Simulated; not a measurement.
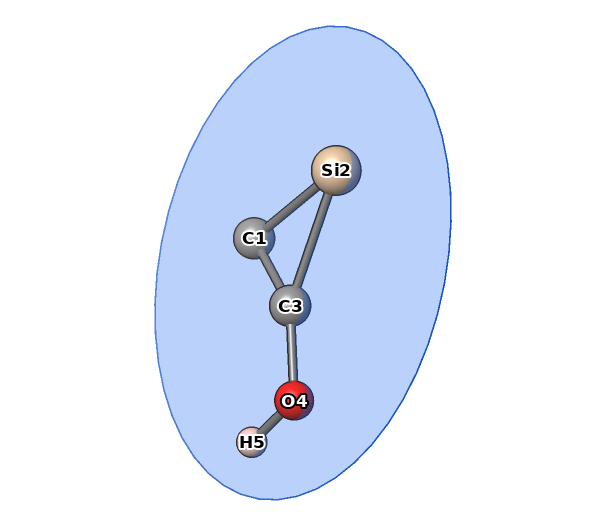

A disc through the centre of mass is drawn in. Depth is shown by fading: the farther an atom, the more it takes the colour of the background. The species is neutral and a spin doublet. The computed structure is the end point of a PBE-D4/def2-SVP optimisation. No frequency run is at hand to confirm it as a minimum.

**Is the plane of the disc a mirror plane of the structure?**

Yes. The reflection leaves C1, Si2, C3, O4, H5 in place. The point group is Cs.

The run behind this (5 atoms in its input) took 28 s of wall time on 2 threads of Intel Xeon 6975P-C. The host was shared, so the time is rough. The program was a development build.
